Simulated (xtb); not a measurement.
**Property calculation of C₂H₃ClFSi (charge +1)**

C₂H₃ClFSi, charge +1, computed with GFN2-xTB, GBSA solvent dmso (xtb 6.7.1).

The geometry was optimised with GFN2-xTB.

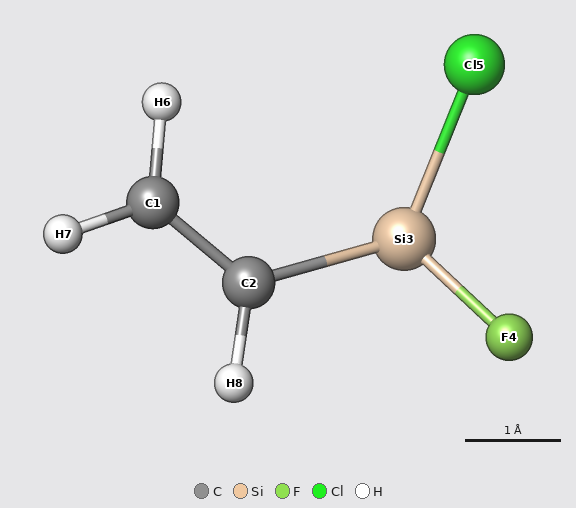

The structure (ball-and-stick view, seen at a tilt; atoms are numbered from 1 in the order of the input). Bond lengths as drawn: Cl–Si 2.02 Å, C–C 1.33 Å, C–H 1.08 Å, C–Si 1.86 Å and F–Si 1.63 Å.

### Input file (geo.gen)
```
8 C
 C Si F Cl H
   1  1      0.24408600      0.42084500      1.30695300
   2  1      0.19779700     -0.50842900      0.35509200
   3  2     -0.73355000     -0.34644200     -1.24706100
   4  3      0.03766600     -1.27166300     -2.34109800
   5  4     -0.85419600      1.47839200     -2.09543300
   6  5     -0.20263500      1.39250300      1.17841800
   7  5      0.75914800      0.25417500      2.23950800
   8  5      0.64398400     -1.47668100      0.54762200
```

Hardware: 1 thread of AMD EPYC (Zen 5), 176 GiB of memory available, shared host.

Command:
```bash
xtb geo.gen --vfukui -c 1 --uhf 0 --gbsa dmso --molden --dipole > run.log
```

### Log
```
* xtb version 6.7.1
   ID    Z sym.   atoms
    1    6 C      1, 2
    2   14 Si     3
    3    9 F      4
    4   17 Cl     5
    5    1 H      6-8

           -------------------------------------------------
          |                Calculation Setup                |
           -------------------------------------------------

          program call               : xtb geo.gen --vfukui -c 1 --uhf 0 --gbsa dmso --molden --dipole
          coordinate file            : geo.gen
          omp threads                :                     1

           -------------------------------------------------
          |                 G F N 2 - x T B                 |
           -------------------------------------------------

      * Hamiltonian:
        H0-scaling (s, p, d)           1.850000    2.230000    2.230000
        zeta-weighting                 0.500000
      * Dispersion:
        s8                             2.700000
        a1                             0.520000
        a2                             5.000000
        s9                             5.000000
      * Repulsion:
        kExp                           1.500000    1.000000
        rExp                           1.000000
      * Coulomb:
        alpha                          2.000000
        third order                    shell-resolved
        anisotropic                    true
        a3                             3.000000
        a5                             4.000000
        cn-shift                       1.200000
        cn-exp                         4.000000
        max-rad                        5.000000

      * Solvation model:               GBSA
        Solvent                        dmso
        Parameter file                 internal GFN2-xTB/GBSA
        Dielectric constant                4.6680E+01
        Reference state                gsolv [1 M gas/solution]
        Free energy shift                  5.1617E-03 Eh       3.2390E+00 kcal/mol
        Temperature                        2.9815E+02 K
        Density                            1.1000E+00 kg/L
        Solvent mass                       7.8130E+01 g/mol
        Interaction kernel             Still
        Born radius scaling (c1)           1.6395E+00
        Born radii integrator          GBOBC
        Born offset                        2.2292E-03 a0       4.2127E-03 AA
        H-bond correction              true
        Ion screening                  false
        Surface tension                    1.0000E-05 Eh       1.5569E+01 dyn/cm
        Grid points                               230 per atom

          ...................................................
          :                      SETUP                      :
          :.................................................:
          :  # basis functions                  35          :
          :  # atomic orbitals                  33          :
          :  # shells                           15          :
          :  # electrons                        28          :
          :  max. iterations                   250          :
          :  Hamiltonian                  GFN2-xTB          :
          :  restarted?                      false          :
          :  GBSA solvation                   true          :
          :  PC potential                    false          :
          :  electronic temp.          300.0000000     K    :
          :  accuracy                    1.0000000          :
          :  -> integral cutoff          0.2500000E+02      :
          :  -> integral neglect         0.1000000E-07      :
          :  -> SCF convergence          0.1000000E-05 Eh   :
          :  -> wf. convergence          0.1000000E-03 e    :
          :  Broyden damping             0.4000000          :
          :  net charge                          1          :
          :  unpaired electrons                  0          :
          ...................................................

 iter      E             dE          RMSdq      gap      omega  full diag
   1    -16.5241313 -0.165241E+02  0.881E+00    3.37       0.0  T
   2    -16.5797003 -0.555690E-01  0.646E+00    2.09       1.0  T
   3    -16.5560532  0.236471E-01  0.273E+00    2.94       1.0  T
   4    -16.5812690 -0.252158E-01  0.194E+00    1.70       1.0  T
   5    -16.6040834 -0.228144E-01  0.906E-01    2.12       1.0  T
   6    -16.6037288  0.354691E-03  0.498E-01    2.28       1.0  T
   7    -16.6038388 -0.110071E-03  0.433E-01    2.10       1.0  T
   8    -16.6040412 -0.202377E-03  0.358E-01    2.29       1.0  T
   9    -16.6045631 -0.521873E-03  0.220E-01    2.24       1.0  T
  10    -16.6045708 -0.776160E-05  0.184E-01    2.24       1.0  T
  11    -16.6047287 -0.157873E-03  0.681E-02    2.21       1.0  T
  12    -16.6047553 -0.265864E-04  0.756E-03    2.19       4.7  T
  13    -16.6047553 -0.485582E-07  0.641E-03    2.19       5.5  T
  14    -16.6047554 -0.571888E-07  0.264E-03    2.19      13.4  T
  15    -16.6047553  0.117680E-06  0.482E-03    2.19       7.3  T
  16    -16.6047554 -0.153219E-06  0.749E-04    2.19      47.2  T
  17    -16.6047554 -0.249630E-08  0.440E-04    2.19      80.4  T

   *** convergence criteria satisfied after 17 iterations ***

         #    Occupation            Energy/Eh            Energy/eV
      -------------------------------------------------------------
         1        2.0000           -1.1154170             -30.3520
       ...           ...                  ...                  ...
         8        2.0000           -0.5837896             -15.8857
         9        2.0000           -0.5501288             -14.9698
        10        2.0000           -0.5326826             -14.4950
        11        2.0000           -0.5182735             -14.1029
        12        2.0000           -0.5125675             -13.9477
        13        2.0000           -0.4977370             -13.5441
        14        2.0000           -0.4785456             -13.0219 (HOMO)
        15                         -0.3980595             -10.8317 (LUMO)
        16                         -0.3077338              -8.3739
        17                         -0.2718784              -7.3982
        18                         -0.2255443              -6.1374
        19                         -0.1712946              -4.6612
       ...                                ...                  ...
        33                          0.7713992              20.9908
      -------------------------------------------------------------
                  HL-Gap            0.0804861 Eh            2.1901 eV
             Fermi-level           -0.4383025 Eh          -11.9268 eV

 SCC (total)                   0 d,  0 h,  0 min,  0.005 sec
 SCC setup                      ...        0 min,  0.000 sec (  3.355%)
 Dispersion                     ...        0 min,  0.000 sec (  0.626%)
 classical contributions        ...        0 min,  0.000 sec (  0.251%)
 integral evaluation            ...        0 min,  0.001 sec ( 12.235%)
 iterations                     ...        0 min,  0.003 sec ( 62.051%)
 molecular gradient             ...        0 min,  0.001 sec ( 20.213%)
 printout                       ...        0 min,  0.000 sec (  1.074%)

         :::::::::::::::::::::::::::::::::::::::::::::::::::::
         ::                     SUMMARY                     ::
         :::::::::::::::::::::::::::::::::::::::::::::::::::::
         :: total energy             -16.468749140006 Eh    ::
         :: total w/o Gsasa/hb       -16.461440740871 Eh    ::
         :: gradient norm              0.079844855700 Eh/a0 ::
         :: HOMO-LUMO gap              2.190138050175 eV    ::
         ::.................................................::
         :: SCC energy               -16.604752380504 Eh    ::
         :: -> isotropic ES            0.129401372083 Eh    ::
         :: -> anisotropic ES         -0.018682386855 Eh    ::
         :: -> anisotropic XC         -0.004572520591 Eh    ::
         :: -> dispersion             -0.004769777596 Eh    ::
         :: -> Gsolv                  -0.080113447051 Eh    ::
         ::    -> Gelec               -0.072805047915 Eh    ::
         ::    -> Gsasa               -0.008103723978 Eh    ::
         ::    -> Ghb                 -0.004366413303 Eh    ::
         ::    -> Gshift               0.005161738145 Eh    ::
         :: repulsion energy           0.136003240498 Eh    ::
         :: add. restraining           0.000000000000 Eh    ::
         :: total charge               1.000000000000 e     ::
         :::::::::::::::::::::::::::::::::::::::::::::::::::::

Fukui index Calculation

Run single point for reduced species

 iter      E             dE          RMSdq      gap      omega  full diag
   1    -16.9078839 -0.169079E+02  0.636E+00    2.46       0.0  T
   2    -16.9398793 -0.319953E-01  0.586E+00    1.68       1.0  T
   3    -16.9585538 -0.186745E-01  0.414E+00    2.28       1.0  T
   4    -16.9527553  0.579848E-02  0.167E+00    1.84       1.0  T
   5    -16.9619600 -0.920473E-02  0.103E+00    1.99       1.0  T
   6    -16.9629231 -0.963111E-03  0.691E-01    2.05       1.0  T
   7    -16.9633903 -0.467151E-03  0.274E-01    2.13       1.0  T
   8    -16.9634479 -0.575520E-04  0.111E-01    2.12       1.0  T
   9    -16.9634794 -0.315710E-04  0.631E-02    2.12       1.0  T
  10    -16.9634910 -0.116065E-04  0.329E-02    2.12       1.1  T
  11    -16.9634944 -0.336158E-05  0.103E-02    2.12       3.4  T
  12    -16.9634945 -0.150526E-06  0.578E-03    2.12       6.1  T
  13    -16.9634946 -0.723728E-07  0.226E-03    2.12      15.6  T
  14    -16.9634946 -0.116331E-07  0.135E-03    2.12      26.1  T
  15    -16.9634946 -0.120675E-08  0.713E-04    2.12      49.6  T
  16    -16.9634946 -0.528047E-09  0.165E-04    2.12     213.6  T
     SCC iter.                  ...        0 min,  0.003 sec
     gradient                   ...        0 min,  0.001 sec

Run single point for oxidized species

 iter      E             dE          RMSdq      gap      omega  full diag
   1    -16.0655122 -0.160655E+02  0.221E+00    2.19       0.0  T
   2    -16.0615187  0.399343E-02  0.306E+00    2.47       1.0  T
   3    -16.0914547 -0.299360E-01  0.169E+00    2.43       1.0  T
   4    -16.0916064 -0.151648E-03  0.132E+00    2.43       1.0  T
   5    -16.0919461 -0.339721E-03  0.514E-01    2.50       1.0  T
   6    -16.0920418 -0.956379E-04  0.532E-01    2.43       1.0  T
   7    -16.0927841 -0.742359E-03  0.328E-01    2.43       1.0  T
   8    -16.0927098  0.743625E-04  0.245E-01    2.49       1.0  T
   9    -16.0930155 -0.305758E-03  0.137E-01    2.46       1.0  T
  10    -16.0930582 -0.426518E-04  0.459E-02    2.46       1.0  T
  11    -16.0930616 -0.340264E-05  0.317E-02    2.46       1.1  T
  12    -16.0930637 -0.209079E-05  0.120E-02    2.46       2.9  T
  13    -16.0930640 -0.331562E-06  0.514E-03    2.46       6.9  T
  14    -16.0930640 -0.180371E-07  0.276E-03    2.46      12.8  T
  15    -16.0930640 -0.132887E-07  0.153E-03    2.46      23.1  T
  16    -16.0930640 -0.252422E-08  0.749E-04    2.46      47.2  T
  17    -16.0930640 -0.116062E-08  0.249E-04    2.46     141.8  T
     SCC iter.                  ...        0 min,  0.002 sec
     gradient                   ...        0 min,  0.001 sec

Fukui functions:
     #        f(+)     f(-)     f(0)
     1C       0.024    0.017    0.020
     2C       0.044    0.059    0.051
     3Si      0.161    0.043    0.102
     4F       0.135    0.089    0.112
     5Cl      0.311    0.194    0.252
     6H       0.092    0.209    0.150
     7H       0.105    0.200    0.152
     8H       0.130    0.190    0.160
           -------------------------------------------------
          |                Property Printout                |
           -------------------------------------------------

    * Orbital Energies and Occupations

         #    Occupation            Energy/Eh            Energy/eV
      -------------------------------------------------------------
         1        2.0000           -1.1154170             -30.3520
         2        2.0000           -0.9238771             -25.1400
         3        2.0000           -0.7457551             -20.2930
         4        2.0000           -0.6711850             -18.2639
         5        2.0000           -0.6039262             -16.4337
         6        2.0000           -0.5910000             -16.0819
         7        2.0000           -0.5871970             -15.9784
         8        2.0000           -0.5837896             -15.8857
         9        2.0000           -0.5501288             -14.9698
        10        2.0000           -0.5326826             -14.4950
        11        2.0000           -0.5182735             -14.1029
        12        2.0000           -0.5125675             -13.9477
        13        2.0000           -0.4977370             -13.5441
        14        2.0000           -0.4785456             -13.0219 (HOMO)
        15                         -0.3980595             -10.8317 (LUMO)
        16                         -0.3077338              -8.3739
        17                         -0.2718784              -7.3982
        18                         -0.2255443              -6.1374
        19                         -0.1712946              -4.6612
        20                         -0.1013408              -2.7576
        21                         -0.0796574              -2.1676
        22                         -0.0587916              -1.5998
        23                         -0.0543820              -1.4798
        24                         -0.0518136              -1.4099
        25                         -0.0404789              -1.1015
       ...                                ...                  ...
        33                          0.7713992              20.9908
      -------------------------------------------------------------
                  HL-Gap            0.0804861 Eh            2.1901 eV
             Fermi-level           -0.4383025 Eh          -11.9268 eV

     #   Z          covCN         q      C6AA      α(0)
     1   6 C        2.852    -0.066    29.635     8.922
     2   6 C        2.786    -0.069    29.698     8.926
     3  14 Si       2.408     0.675   168.723    28.314
     4   9 F        0.705    -0.143    10.679     3.859
     5  17 Cl       0.804     0.073    96.917    15.060
     6   1 H        0.926     0.145     1.427     1.868
     7   1 H        0.926     0.177     1.224     1.730
     8   1 H        0.925     0.208     1.057     1.608

 Mol. C6AA /au·bohr⁶  :       1579.840678
 Mol. C8AA /au·bohr⁸  :      64219.566012
 Mol. α(0) /au        :         70.286687

Wiberg/Mayer (AO) data.
largest (>0.10) Wiberg bond orders for each atom

 ---------------------------------------------------------------------------
     #   Z sym  total        # sym  WBO       # sym  WBO       # sym  WBO
 ---------------------------------------------------------------------------
     1   6 C    3.913 --     2 C    1.889     6 H    0.955     7 H    0.934
                             3 Si   0.115
     2   6 C    3.940 --     1 C    1.889     3 Si   1.012     8 H    0.889
     3  14 Si   3.847 --     5 Cl   1.419     4 F    1.233     2 C    1.012
                             1 C    0.115
     4   9 F    1.369 --     3 Si   1.233
     5  17 Cl   1.596 --     3 Si   1.419
     6   1 H    0.979 --     1 C    0.955
     7   1 H    0.969 --     1 C    0.934
     8   1 H    0.957 --     2 C    0.889
 ---------------------------------------------------------------------------

Topologies differ in total number of bonds
Writing topology from bond orders to xtbtopo.mol

MOs/occ written to file <molden.input>

molecular dipole:
                 x           y           z       tot (Debye)
 q only:       -0.669       0.006      -0.169
   full:       -1.219       0.273      -0.674       3.608
molecular quadrupole (traceless):
                xx          xy          yy          xz          yz          zz
 q only:       -2.022      -0.637      -1.368       5.759      -1.160       3.390
  q+dip:       -3.756      -0.830      -0.963       9.423      -4.356       4.719
   full:       -1.768       0.848      -1.425       8.435      -4.230       3.192

           -------------------------------------------------
          | TOTAL ENERGY              -16.468749140006 Eh   |
          | GRADIENT NORM               0.079844855700 Eh/α |
          | HOMO-LUMO GAP               2.190138050175 eV   |
           -------------------------------------------------

------------------------------------------------------------------------
------------------------------------------------------------------------
 total:
 *  cpu-time:     0 d,  0 h,  0 min,  0.020 sec
 * ratio c/w:     0.999 speedup
 SCF:
 *  cpu-time:     0 d,  0 h,  0 min,  0.005 sec
 * ratio c/w:     0.998 speedup
```

### Standard error
```
normal termination of xtb
```

### Summary

| quantity | value |
| --- | --- |
| outcome | converged |
| electrons treated | 28 |
| total energy | −16.468749 hartree |
| dispersion energy | −0.004770 hartree |
| solvation energy | −0.080113 hartree |
| basis functions | 35 |
| HOMO | −13.02 eV |
| LUMO | −10.83 eV |
| peak memory | 0.073 GiB |
